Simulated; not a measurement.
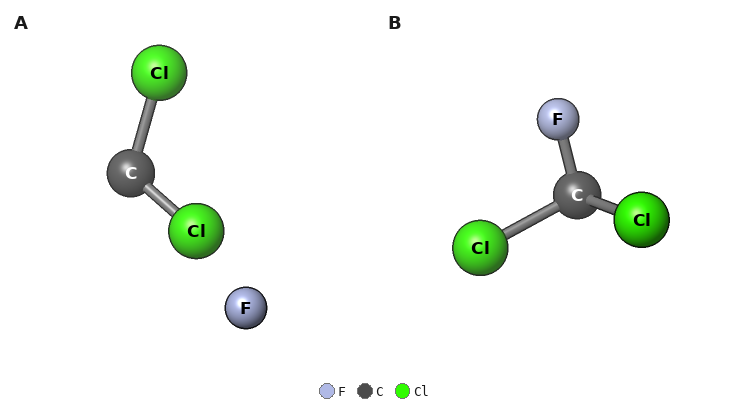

2 stationary structures of one formula. Charge −1, singlet. Geometries: PBE0-D4/def2-TZVPD. Electronic energies: PBE0-D4/def2-TZVPD, without zero-point energy. No frequency run is at hand to confirm each as a minimum.

Which structure is the most stable?

Answer. B is lowest (Cs); A lies 2.085 eV above it (C1).

Of two timed runs behind this (inputs of 4 atoms), the shorter took 23 s of wall time and the longer 32 s, on 2 threads of AMD EPYC 7B13. The hosts were shared, and the program was a development build.
